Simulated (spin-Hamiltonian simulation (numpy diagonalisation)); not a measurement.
# A muon bound to an electron: polarisation and precession

Computed from the exact levels of a muon and an electron spin that couple to one another. The muon's hyperfine coupling is 2.50 MHz along its axis and 1.72 MHz across it; the field makes 35.3° with the axis. In the right-hand plot larger points have a larger amplitude, and those under 0.02 are left out.

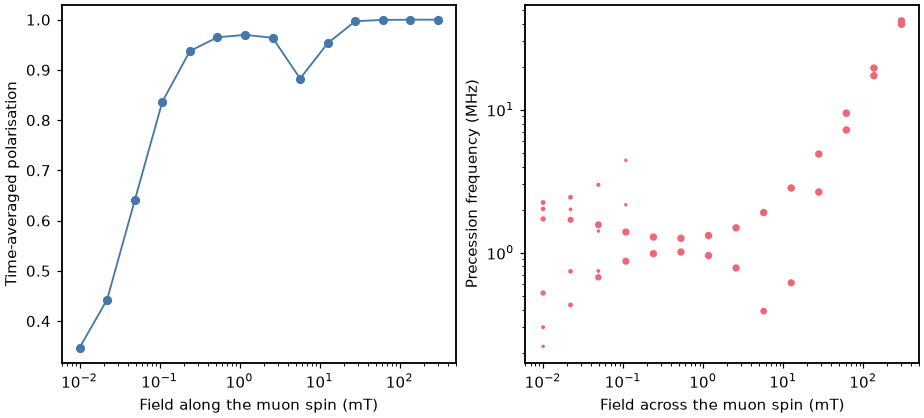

At the lowest field the muon keeps 35 % of its polarisation on average; at 300 mT along its spin it keeps 100 %. The field decouples it from the electron. At 300 mT across the spin two frequencies remain, 39.542 and 41.782 MHz. Their difference, 2.239 MHz, is close to the coupling for this field direction, |A∥ cos²θ + A⊥ sin²θ| = 2.240 MHz.
